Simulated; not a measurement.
# C$_{18}$H$_{3}$N: geometry relaxation (part 5 of 5)

Continued. System: C$_{18}$H$_{3}$N (slab, 22 atoms in the cell). Method: DFT PBE-D3(BJ), scalar-relativistic, plane waves, PAW, no spin polarisation; cutoff 420 eV, 2×2×1 k-mesh, Gaussian smearing of 0.05 eV. It belongs to a series of runs on one base structure; here: end point A relaxed.

Geometry of the input (Å; fractional positions):
```
7.3980  0.0000  0.0000
-3.6990  6.4069  0.0000
0.0000  0.0000  11.0000
C  0.0000  0.0000  0.0909
C  0.2222  0.1111  0.0909
C  0.0000  0.3333  0.0909
C  0.2222  0.4444  0.0909
C  -0.0000  0.6667  0.0909
C  0.2222  0.7778  0.0909
C  0.3333  0.0000  0.0909
C  0.5556  0.1111  0.0909
C  0.3333  0.3333  0.0909
C  0.5556  0.4444  0.0909
C  0.3333  0.6667  0.0909
C  0.5556  0.7778  0.0909
C  0.6667  0.0000  0.0909
C  0.8889  0.1111  0.0909
C  0.6667  0.3333  0.0909
C  0.8889  0.4444  0.0909
C  0.6667  0.6667  0.0909
C  0.8889  0.7778  0.0909
N  0.0269  0.0625  0.2209
H  -0.1198  -0.0065  0.2555
H  0.0958  -0.0147  0.2555
H  0.1045  0.2085  0.2555
```

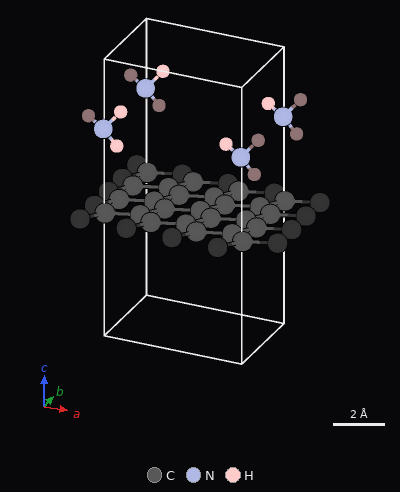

**Figure 1.** The geometry at step 28 of the log (ball-and-stick view of the cell of the calculation, with the vacuum cut short, seen slightly off an axis; neighbours outside the cell are drawn fainter).

**Trajectory as extended XYZ, continued**
```
22
Lattice="7.3980 0.0000 0.0000 -3.6990 6.4069 0.0000 0.0000 0.0000 11.0000" Properties=species:S:1:pos:R:3:forces:R:3 step=24 energy=-4950.90426 accepted=F
C    -0.0036    0.0543    0.6667   -0.0023  -0.0045   0.0003
C     1.2223    0.7626    0.6715    0.0052  -0.0025   0.0014
C    -1.2288    2.1782    0.6762    0.0001   0.0032  -0.0008
C    -0.0037    2.8856    0.6772   -0.0012  -0.0014   0.0005
C    -2.4769    4.3131    0.6746   -0.0009  -0.0012  -0.0007
C    -1.2289    5.0333    0.6768    0.0018  -0.0011  -0.0006
C     2.4705    0.0420    0.6762    0.0003   0.0033  -0.0017
C     3.6953    0.7497    0.6779   -0.0015  -0.0074   0.0011
C     1.2226    2.1774    0.6763    0.0007   0.0032  -0.0010
C     2.4708    2.8983    0.6774    0.0005  -0.0023   0.0010
C    -0.0037    4.3266    0.6782   -0.0012   0.0039   0.0018
C     1.2226    5.0340    0.6770   -0.0010   0.0011  -0.0005
C     4.9213    0.0414    0.6765    0.0027   0.0019  -0.0014
C     6.1696    0.7620    0.6719   -0.0052  -0.0040   0.0009
C     3.6954    2.1909    0.6778   -0.0015   0.0022  -0.0011
C     4.9211    2.8990    0.6772    0.0012   0.0002   0.0010
C     2.4709    4.3137    0.6747    0.0010   0.0012  -0.0004
C     3.6954    5.0204    0.6705   -0.0008   0.0035   0.0007
N     0.0288   -0.0877    4.0912   -0.0213   0.1375   0.0289
H    -0.9031    0.0579    4.4927    0.1268  -0.0147  -0.0465
H     0.6976    0.2174    4.8071   -0.1250  -0.0169  -0.1527
H     0.1061    0.5787    3.3143    0.0217  -0.1049   0.1698
22
Lattice="7.3980 0.0000 0.0000 -3.6990 6.4069 0.0000 0.0000 0.0000 11.0000" Properties=species:S:1:pos:R:3:forces:R:3 step=25 energy=-4950.90499
C    -0.0030    0.0555    0.6659   -0.0017  -0.0021   0.0002
C     1.2229    0.7638    0.6709    0.0033  -0.0006   0.0009
C    -1.2282    2.1794    0.6757    0.0004   0.0028  -0.0004
C    -0.0030    2.8868    0.6769   -0.0014  -0.0009   0.0002
C    -2.4764    4.3145    0.6740    0.0001  -0.0016  -0.0003
C    -1.2283    5.0347    0.6763    0.0015  -0.0020  -0.0003
C     2.4710    0.0433    0.6757    0.0006   0.0027  -0.0008
C     3.6960    0.7509    0.6774   -0.0015  -0.0041   0.0003
C     1.2232    2.1787    0.6758    0.0005   0.0014  -0.0005
C     2.4714    2.8996    0.6769    0.0006  -0.0017   0.0004
C    -0.0030    4.3279    0.6780   -0.0014   0.0023   0.0008
C     1.2233    5.0353    0.6765   -0.0006   0.0002  -0.0002
C     4.9220    0.0427    0.6759    0.0014   0.0010  -0.0006
C     6.1702    0.7633    0.6712   -0.0027  -0.0025   0.0008
C     3.6960    2.1922    0.6773   -0.0014   0.0012  -0.0002
C     4.9217    2.9002    0.6768    0.0009   0.0007   0.0004
C     2.4715    4.3151    0.6741    0.0005   0.0008  -0.0002
C     3.6961    5.0217    0.6699   -0.0010   0.0014   0.0005
N     0.0194   -0.0892    4.0793   -0.0027   0.0237   0.0049
H    -0.8948    0.0444    4.5171    0.0291  -0.0001  -0.0113
H     0.7127    0.1772    4.7821   -0.0339   0.0036  -0.0319
H     0.0810    0.6110    3.3362    0.0093  -0.0263   0.0378
22
Lattice="7.3980 0.0000 0.0000 -3.6990 6.4069 0.0000 0.0000 0.0000 11.0000" Properties=species:S:1:pos:R:3:forces:R:3 step=26 energy=-4950.90398 accepted=F
C    -0.0049    0.0536    0.6674   -0.0031  -0.0045  -0.0001
C     1.2212    0.7620    0.6721    0.0045  -0.0012   0.0019
C    -1.2300    2.1775    0.6767    0.0003   0.0016  -0.0011
C    -0.0049    2.8849    0.6777   -0.0012  -0.0013   0.0000
C    -2.4781    4.3124    0.6751   -0.0004  -0.0002  -0.0007
C    -1.2300    5.0326    0.6772    0.0002   0.0004  -0.0008
C     2.4693    0.0413    0.6766    0.0010  -0.0001  -0.0017
C     3.6941    0.7490    0.6783   -0.0012  -0.0034   0.0018
C     1.2214    2.1768    0.6768    0.0002   0.0029  -0.0012
C     2.4696    2.8975    0.6779    0.0010  -0.0024   0.0014
C    -0.0049    4.3259    0.6787   -0.0007   0.0022   0.0020
C     1.2214    5.0333    0.6775    0.0003   0.0027  -0.0008
C     4.9202    0.0407    0.6770    0.0021  -0.0012  -0.0014
C     6.1684    0.7614    0.6725   -0.0042  -0.0022   0.0013
C     3.6942    2.1902    0.6783   -0.0013   0.0015  -0.0022
C     4.9200    2.8983    0.6777    0.0004  -0.0001   0.0014
C     2.4697    4.3130    0.6752    0.0003   0.0022  -0.0004
C     3.6942    5.0197    0.6711   -0.0006   0.0019   0.0015
N     0.0411   -0.0880    4.1005   -0.0452   0.1876   0.0550
H    -0.9090    0.0629    4.4586    0.1755  -0.0266  -0.0627
H     0.6759    0.2515    4.8339   -0.1473  -0.0387  -0.2058
H     0.1427    0.5524    3.3032    0.0194  -0.1212   0.2123
22
Lattice="7.3980 0.0000 0.0000 -3.6990 6.4069 0.0000 0.0000 0.0000 11.0000" Properties=species:S:1:pos:R:3:forces:R:3 step=27 energy=-4950.90555
C    -0.0047    0.0554    0.6661    0.0028   0.0115   0.0053
C     1.2216    0.7639    0.6718   -0.0091   0.0043  -0.0082
C    -1.2297    2.1796    0.6753    0.0025  -0.0060   0.0041
C    -0.0047    2.8870    0.6769    0.0014  -0.0011   0.0012
C    -2.4778    4.3144    0.6742   -0.0003  -0.0030   0.0015
C    -1.2298    5.0346    0.6765    0.0011  -0.0009  -0.0009
C     2.4697    0.0433    0.6756   -0.0043   0.0018   0.0054
C     3.6944    0.7507    0.6773   -0.0012   0.0102  -0.0023
C     1.2218    2.1789    0.6761   -0.0014  -0.0117   0.0008
C     2.4700    2.8995    0.6771   -0.0002   0.0006   0.0001
C    -0.0046    4.3281    0.6783   -0.0013  -0.0047  -0.0040
C     1.2218    5.0353    0.6765    0.0016   0.0004   0.0005
C     4.9205    0.0427    0.6755   -0.0022  -0.0042   0.0023
C     6.1684    0.7632    0.6710    0.0139   0.0024  -0.0008
C     3.6945    2.1921    0.6772   -0.0013  -0.0023   0.0017
C     4.9203    2.9003    0.6769   -0.0022   0.0019  -0.0032
C     2.4700    4.3151    0.6743    0.0005  -0.0005   0.0002
C     3.6945    5.0217    0.6702   -0.0027   0.0003  -0.0019
N     0.0288   -0.0931    4.0900    0.0083  -0.0022   0.0010
H    -0.8986    0.0568    4.4918    0.0008   0.0038  -0.0048
H     0.6977    0.1991    4.8049   -0.0075   0.0023  -0.0006
H     0.1176    0.5802    3.3264    0.0005  -0.0029   0.0026
22
Lattice="7.3980 0.0000 0.0000 -3.6990 6.4069 0.0000 0.0000 0.0000 11.0000" Properties=species:S:1:pos:R:3:forces:R:3 step=28 energy=-4950.90605
C    -0.0063    0.0552    0.6677    0.0007   0.0047  -0.0025
C     1.2200    0.7637    0.6724   -0.0049   0.0013   0.0019
C    -1.2313    2.1793    0.6765   -0.0013  -0.0033  -0.0001
C    -0.0063    2.8865    0.6779    0.0005   0.0030  -0.0006
C    -2.4794    4.3140    0.6751   -0.0009  -0.0019  -0.0004
C    -1.2314    5.0341    0.6772    0.0021   0.0017   0.0001
C     2.4680    0.0430    0.6767   -0.0001  -0.0022  -0.0023
C     3.6927    0.7504    0.6781    0.0003   0.0058   0.0019
C     1.2202    2.1785    0.6770    0.0011  -0.0065  -0.0008
C     2.4684    2.8990    0.6780   -0.0006   0.0021   0.0001
C    -0.0063    4.3276    0.6788   -0.0018  -0.0034   0.0012
C     1.2202    5.0350    0.6774    0.0002   0.0035  -0.0004
C     4.9190    0.0423    0.6767   -0.0042  -0.0051   0.0005
C     6.1669    0.7629    0.6724    0.0078   0.0002   0.0018
C     3.6928    2.1918    0.6781   -0.0003  -0.0018  -0.0007
C     4.9187    2.9000    0.6775   -0.0008   0.0024   0.0013
C     2.4684    4.3148    0.6753    0.0019   0.0000   0.0001
C     3.6929    5.0213    0.6712   -0.0023  -0.0014   0.0009
N     0.0408   -0.0946    4.0959   -0.0095   0.0374   0.0214
H    -0.9038    0.0647    4.4550    0.0455  -0.0038  -0.0244
H     0.6787    0.2229    4.8297   -0.0321  -0.0081  -0.0349
H     0.1587    0.5563    3.3156   -0.0013  -0.0243   0.0362
22
Lattice="7.3980 0.0000 0.0000 -3.6990 6.4069 0.0000 0.0000 0.0000 11.0000" Properties=species:S:1:pos:R:3:forces:R:3 step=29 energy=-4950.90625
C    -0.0087    0.0546    0.6687   -0.0005   0.0053   0.0036
C     1.2177    0.7631    0.6737   -0.0034   0.0029  -0.0039
C    -1.2336    2.1788    0.6776   -0.0004  -0.0038   0.0017
C    -0.0087    2.8860    0.6788    0.0007   0.0012   0.0008
C    -2.4817    4.3133    0.6761    0.0008  -0.0018   0.0011
C    -1.2337    5.0335    0.6783    0.0006   0.0012  -0.0005
C     2.4657    0.0425    0.6776    0.0001  -0.0022   0.0026
C     3.6904    0.7498    0.6793    0.0001   0.0070  -0.0012
C     1.2179    2.1779    0.6780   -0.0002  -0.0043   0.0006
C     2.4661    2.8984    0.6790   -0.0011   0.0004   0.0000
C    -0.0087    4.3271    0.6800   -0.0007  -0.0046  -0.0020
C     1.2179    5.0345    0.6785    0.0000   0.0018   0.0008
C     4.9167    0.0417    0.6778   -0.0028  -0.0036   0.0011
C     6.1646    0.7623    0.6736    0.0059   0.0028  -0.0006
C     3.6905    2.1912    0.6792   -0.0001  -0.0018   0.0012
C     4.9164    2.8994    0.6788   -0.0004   0.0009  -0.0013
C     2.4661    4.3142    0.6764   -0.0006  -0.0008   0.0002
C     3.6905    5.0208    0.6724   -0.0008  -0.0021  -0.0012
N     0.0591   -0.0956    4.1061   -0.0653   0.1180   0.0643
H    -0.9106    0.0729    4.3955    0.1490  -0.0245  -0.0545
H     0.6447    0.2596    4.8690   -0.0781  -0.0322  -0.1230
H     0.2231    0.5229    3.3055   -0.0026  -0.0598   0.1099
22
Lattice="7.3980 0.0000 0.0000 -3.6990 6.4069 0.0000 0.0000 0.0000 11.0000" Properties=species:S:1:pos:R:3:forces:R:3 step=30 energy=-4950.90746
C    -0.0095    0.0541    0.6699   -0.0011   0.0009   0.0011
C     1.2169    0.7626    0.6746   -0.0005   0.0036  -0.0002
C    -1.2343    2.1782    0.6787    0.0010  -0.0007   0.0003
C    -0.0094    2.8854    0.6799    0.0013  -0.0012  -0.0001
C    -2.4824    4.3128    0.6772   -0.0013  -0.0013   0.0003
C    -1.2344    5.0330    0.6793   -0.0017   0.0008  -0.0003
C     2.4650    0.0419    0.6786    0.0022  -0.0005  -0.0002
C     3.6896    0.7494    0.6803    0.0012   0.0026   0.0003
C     1.2171    2.1773    0.6791   -0.0026  -0.0011   0.0002
C     2.4653    2.8979    0.6801   -0.0024  -0.0002  -0.0001
C    -0.0094    4.3265    0.6809    0.0007  -0.0048  -0.0002
C     1.2171    5.0339    0.6796    0.0006   0.0036  -0.0001
C     4.9159    0.0412    0.6789   -0.0034  -0.0026   0.0004
C     6.1639    0.7618    0.6747    0.0012   0.0018   0.0010
C     3.6897    2.1907    0.6802    0.0010  -0.0025   0.0000
C     4.9156    2.8989    0.6797    0.0006   0.0025  -0.0002
C     2.4653    4.3137    0.6774    0.0003   0.0015   0.0004
C     3.6897    5.0202    0.6734    0.0009  -0.0032   0.0003
N     0.0670   -0.0937    4.1080   -0.0413   0.0607   0.0347
H    -0.9131    0.0707    4.3544    0.0730  -0.0156  -0.0289
H     0.6172    0.2772    4.8872   -0.0315  -0.0173  -0.0593
H     0.2590    0.5151    3.3081    0.0021  -0.0258   0.0494
22
Lattice="7.3980 0.0000 0.0000 -3.6990 6.4069 0.0000 0.0000 0.0000 11.0000" Properties=species:S:1:pos:R:3:forces:R:3 step=31 energy=-4950.90864
C    -0.0101    0.0534    0.6723   -0.0025   0.0095   0.0021
C     1.2163    0.7619    0.6766   -0.0056   0.0008   0.0022
C    -1.2351    2.1776    0.6816    0.0031  -0.0038  -0.0001
C    -0.0101    2.8848    0.6826   -0.0030  -0.0001   0.0012
C    -2.4831    4.3123    0.6799   -0.0008  -0.0041  -0.0003
C    -1.2352    5.0324    0.6816    0.0089   0.0001   0.0004
C     2.4643    0.0413    0.6807    0.0015  -0.0017   0.0023
C     3.6890    0.7489    0.6830   -0.0011  -0.0055  -0.0009
C     1.2164    2.1768    0.6817    0.0004  -0.0047  -0.0003
C     2.4645    2.8973    0.6831    0.0057   0.0031  -0.0006
C    -0.0100    4.3257    0.6836   -0.0029   0.0067   0.0006
C     1.2165    5.0333    0.6827   -0.0071   0.0002  -0.0016
C     4.9152    0.0406    0.6819   -0.0023  -0.0019   0.0020
C     6.1632    0.7612    0.6777    0.0070   0.0019  -0.0012
C     3.6891    2.1901    0.6833   -0.0026   0.0060  -0.0005
C     4.9150    2.8983    0.6827   -0.0028   0.0026  -0.0005
C     2.4646    4.3132    0.6807    0.0035  -0.0047  -0.0016
C     3.6891    5.0197    0.6763   -0.0027  -0.0062  -0.0005
N     0.0722   -0.0898    4.0959    0.0043   0.0119   0.0045
H    -0.9187    0.0717    4.2869    0.0037  -0.0024  -0.0062
H     0.5781    0.2697    4.9079   -0.0099  -0.0041  -0.0050
H     0.3106    0.5283    3.3176    0.0052  -0.0035   0.0035
22
Lattice="7.3980 0.0000 0.0000 -3.6990 6.4069 0.0000 0.0000 0.0000 11.0000" Properties=species:S:1:pos:R:3:forces:R:3 step=32 energy=-4950.90864
C    -0.0101    0.0534    0.6723   -0.0025   0.0095   0.0022
C     1.2163    0.7619    0.6766   -0.0056   0.0007   0.0022
C    -1.2351    2.1776    0.6816    0.0030  -0.0038  -0.0001
C    -0.0101    2.8848    0.6826   -0.0030  -0.0001   0.0013
C    -2.4831    4.3123    0.6799   -0.0008  -0.0041  -0.0003
C    -1.2352    5.0324    0.6816    0.0089   0.0000   0.0004
C     2.4643    0.0413    0.6807    0.0015  -0.0018   0.0024
C     3.6890    0.7489    0.6830   -0.0011  -0.0055  -0.0009
C     1.2164    2.1768    0.6817    0.0004  -0.0048  -0.0003
C     2.4645    2.8973    0.6831    0.0057   0.0031  -0.0005
C    -0.0100    4.3257    0.6836   -0.0029   0.0067   0.0006
C     1.2165    5.0333    0.6827   -0.0071   0.0002  -0.0015
C     4.9152    0.0406    0.6819   -0.0023  -0.0019   0.0020
C     6.1632    0.7612    0.6777    0.0070   0.0018  -0.0012
C     3.6891    2.1901    0.6833   -0.0025   0.0060  -0.0004
C     4.9150    2.8983    0.6827   -0.0028   0.0026  -0.0004
C     2.4646    4.3132    0.6807    0.0035  -0.0047  -0.0016
C     3.6891    5.0197    0.6763   -0.0027  -0.0062  -0.0004
N     0.0722   -0.0898    4.0959    0.0043   0.0120   0.0044
H    -0.9187    0.0717    4.2869    0.0037  -0.0024  -0.0065
H     0.5781    0.2697    4.9079   -0.0101  -0.0042  -0.0050
H     0.3106    0.5283    3.3176    0.0054  -0.0034   0.0035
```

**Summary**

- outcome: converged
- electrons treated: 80
- free energy: −4950.9086 eV
- Fermi energy: −0.538 eV
- final volume: 521.38 Å³
- largest force (length of the vector) at the end: 0.014 eV/Å
- wall time: 5.9 min
- peak memory: 0.61 GiB

The k-point mesh may be coarse for a cell of this size, so the results may not be converged.
